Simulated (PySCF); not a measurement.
**C6HNO5W (SMILES [NH+]#[C-]->[W](<-[C-]#[O+])(<-[C-]#[O+])(<-[C-]#[O+])(<-[C-]#[O+])<-[C-]#[O+]): density, localisation and related maps**

```xyz
14

W    -0.0026   -0.0024   -0.3203
C    -0.0017   -0.0084    1.7901
N    -0.0017   -0.0127    2.9632
H     0.0016   -0.0165    3.9642
C     0.0004    0.0028   -2.3775
O     0.0031    0.0053   -3.5227
C     2.0647   -0.0149   -0.3046
O     3.2087   -0.0206   -0.2933
C    -2.0703    0.0114   -0.3132
O    -3.2143    0.0188   -0.3067
C     0.0122    2.0656   -0.3044
O     0.0205    3.2095   -0.2956
C    -0.0163   -2.0689   -0.3192
O    -0.0236   -3.2129   -0.3168
```

Geometry: PBE0-D3(BJ)/def2-SVP; core potentials replace the inner electrons of W.

These are results of CAM-B3LYP/def2-SVPD, SCF density, gas phase, scalar-relativistic core potentials on the heavy atoms in PySCF 2.14.0, not measurements.

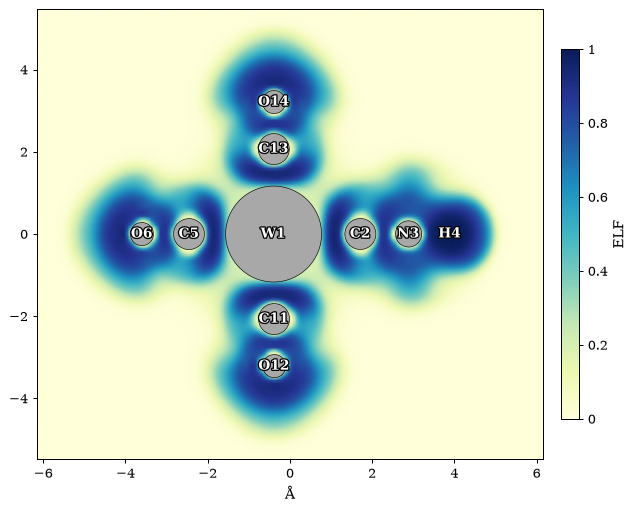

Figure 1. ELF on the plane of atoms C5, W1 and C11. Grey discs cover the atomic cores.

**Read the bonding off the picture.**

- Atoms in the plane: W, C, N, H and O.
- C–O (1.14 Å): the ELF peaks at about 0.85 between the atoms (a multiple bond).
- C–N (1.17 Å): the ELF peaks at about 0.85 between the atoms; a short, multiple covalent bond.
- C–W (2.06 Å): the ELF peaks at about 0.95 in the valence shell of C, 0.6 Å from its nucleus, and is about 0.15 at the midpoint.
- N–H (1.00 Å): the ELF climbs to about 1 towards the hydrogen, as it does in any bond to H: a covalent bond by its length.
- C–W (2.11 Å): the ELF peaks at about 0.95 in the valence shell of C, 0.6 Å from its nucleus, and is about 0.15 at the midpoint.
- The ELF also peaks beside O12, O6 and O14, away from the bonds: lone-pair regions.

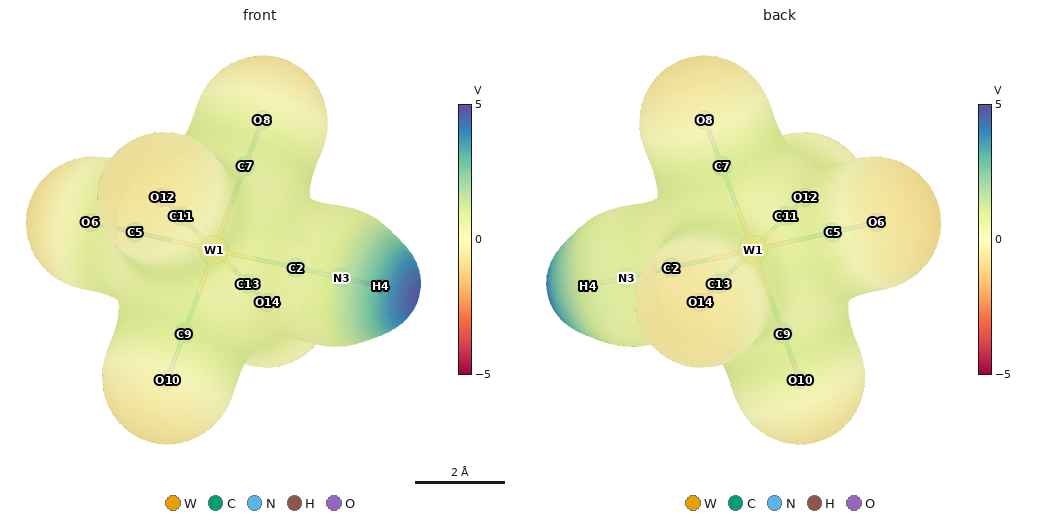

Figure 2. The molecular electrostatic potential painted on the density surface at 0.004 e/bohr³, seen from the front and from behind; red is negative and blue positive.

**Which sites attract a positive test charge, and which a negative one?**

A positive charge is drawn to the negative regions and a negative charge to the positive ones. The most negative region (about −0.8 V, or −18 kcal/mol for a unit charge) lies over O6, the most positive (about +4.5 V, or +104 kcal/mol for a unit charge) over H4.

Cost: the TDDFT CAM-B3LYP/def2-SVPD run behind this (14 atoms in its input) took 17 min on one thread of AMD EPYC, with a peak memory of 1.9 GiB. The host was shared, so the time is rough.
